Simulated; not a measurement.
# Cl2F2H3OW: the cost of one run

Program: an electronic-structure code. Level of theory: UKS PBE/def2-SVP. These are calculated values, not measurements.

## Step 1: The starting structure

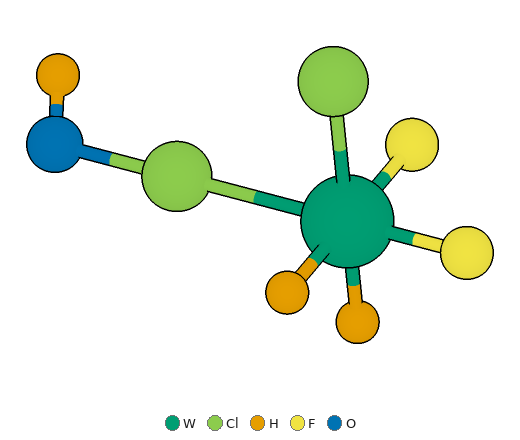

The starting structure, seen from a chosen angle (tungsten teal, chlorine green, hydrogen amber, fluorine yellow, oxygen blue).

Coordinates:

```xyz
9

W     0.0000    0.0000    0.0000
Cl    0.0000    0.0000    2.6400
H     1.7200    0.0000    0.0000
H     0.0000    1.7200    0.0000
Cl   -2.3900    0.0000    0.0000
F     0.0000   -1.8500    0.0000
F     0.0000    0.0000   -1.8500
O     0.0000    0.0000    4.5300
H    -0.5144   -0.8011    4.8671
```

## Step 2: A restrained relaxation towards end A

Springs on the bonds that form and break draw the guess towards this end; the thresholds are loose.

input.yaml reads:

```yaml
crystal:
  periodic: [false, false, false]
  atoms:
    - { symbol: W, position_ang: [0.0, 0.0, 0.0] }
    - { symbol: Cl, position_ang: [0.0, 0.0, 2.64] }
    - { symbol: H, position_ang: [1.72, 0.0, 0.0] }
    - { symbol: H, position_ang: [0.0, 1.72, 0.0] }
    - { symbol: Cl, position_ang: [-2.39, 0.0, 0.0] }
    - { symbol: F, position_ang: [0.0, -1.85, 0.0] }
    - { symbol: F, position_ang: [0.0, 0.0, -1.85] }
    - { symbol: O, position_ang: [0.0, 0.0, 4.53] }
    - { symbol: H, position_ang: [-0.5144, -0.8011, 4.8671] }
magnetization:
  spin_polarized: true
  initial_magnetization: 1
basis:
  gaussian: { orbitals: def2-SVP }
hamiltonian:
  xc: pbe
relax:
  f_tol: 0.15
  max_steps: 25
  restrain:
    - { distance: [1, 7], at: 2.79, k: 30.0 }
    - { distance: [0, 1], at: 2.39, k: 30.0 }
```

Started as:

```sh
$ dft run input.yaml --threads 4 --pin off --max-ram 5120MiB --backend cpu --events-out ev --progress --plain --runs-dir out
```

What time and memory should one allow on 4 threads of Arm Neoverse V2, shared host?

About 2.8 min, with a peak of 0.35 GiB.
